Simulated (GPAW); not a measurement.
# Eigenchannels: one B atom in a Nb chain

The transmission of one B atom in a Nb chain is taken apart here into eigenchannels, independent ways through the junction (PBE in GPAW, DZP basis). They are numbered by size at each energy, so that one number can stand for different waves at different energies. At some energies further channels pass something, which are left out here. The atoms stand where they were built, without relaxation. Both spins are treated alike.

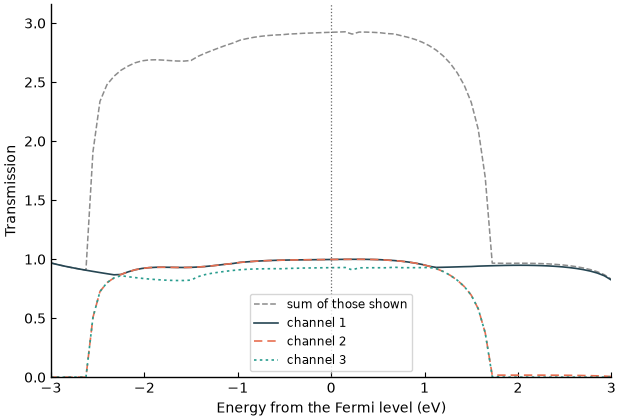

At the Fermi level channel 1, channel 2 and channel 3 pass 1.00, 1.00 and 0.93 of an electron wave for each spin. In this window channel 2 passes more than a tenth only between −2.55 and 1.65 eV. The leads are straight, evenly spaced chains, which a free chain of such atoms needn't be.

Values given without a source come from calculations.

Cost of the run (GPAW, transmission, PBE, LCAO, Nb14B, 15 atoms, k-mesh 1×1×3, basis dzp, transverse mesh 1×1): 6.7 min of wall time on 1 thread of Arm Neoverse N1, shared host.
